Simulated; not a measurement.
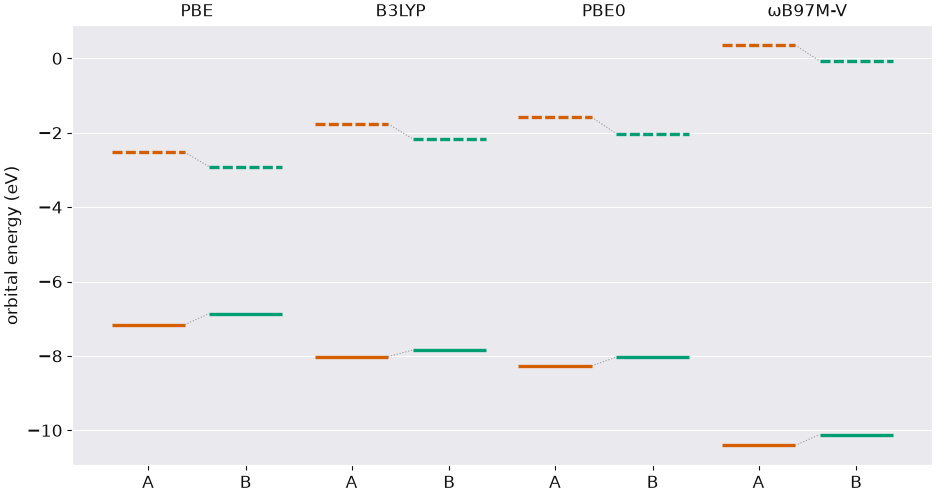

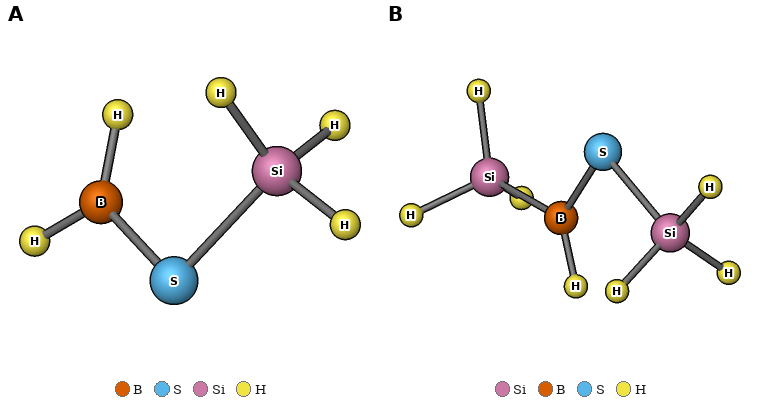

One change: A, BSiH₅S (SMILES BS[SiH3]), becomes B, BSi₂H₇S (SMILES [SiH3]BS[SiH3]). H on B is replaced by SiH₃. HOMO (solid) and LUMO (dashed) computed in def2-TZVPP at PBE0-D4/def2-TZVP geometries, both minima by their frequencies, gas phase. Empty levels above zero depend strongly on the basis.

**What does the change do to HOMO and LUMO?**

PBE: the HOMO rises by 0.30 eV, the LUMO falls by 0.39 eV, and the separation goes from 4.63 to 3.95 eV. B3LYP: the HOMO rises by 0.18 eV, the LUMO falls by 0.40 eV, and the separation goes from 6.26 to 5.68 eV. PBE0: the HOMO rises by 0.23 eV, the LUMO falls by 0.44 eV, and the separation goes from 6.69 to 6.01 eV. ωB97M-V: the HOMO rises by 0.29 eV, the LUMO falls by 0.43 eV, and the separation goes from 10.76 to 10.04 eV.

**Do the functionals agree on the effect?**

They agree on the direction for both levels; the HOMO shift lies between 0.18 and 0.30 eV and the LUMO shift between −0.44 and −0.39 eV, while the separations themselves differ by up to 6.1 eV between functionals.

Caveats: one conformer of each flexible molecule.
